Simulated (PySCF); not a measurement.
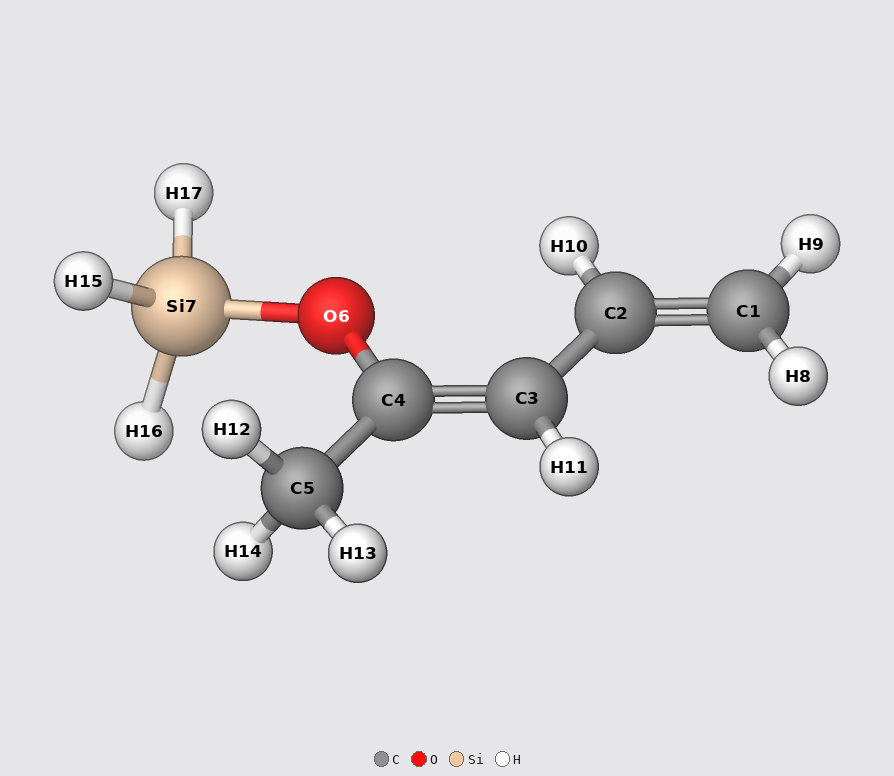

Computed geometry: PBE0-D3(BJ)/def2-SVP optimisation. No frequency run is at hand to confirm it as a minimum. Method: B3LYP/pcJ-1 indirect spin-spin coupling, non-relativistic, gas phase (PySCF 2.14.0). Isotopes: 13C, 1H, 17O, 29Si.

Give the spin–spin coupling constants of these pairs, with the number of bonds between them: O6/Si7, Si7/H16, Si7/H15, Si7/H17, C4/Si7, C3/Si7, C5/Si7.

| pair | bonds apart | J (Hz) |
| --- | --- | --- |
| O6, Si7 | 1 | −30.3 |
| Si7, H16 | 1 | −231.6 |
| Si7, H15 | 1 | −231.7 |
| Si7, H17 | 1 | −261.1 |
| C4, Si7 | 2 | 2.4 |
| C3, Si7 | 3 | −4.0 |
| C5, Si7 | 3 | −4.1 |

The B3LYP/pcJ-1 indirect spin-spin coupling run behind this (17 atoms in its input) needed 90 s of wall time on one thread of Arm Neoverse V1, with a peak memory of 1.3 GiB. The host was shared, so the time is rough.
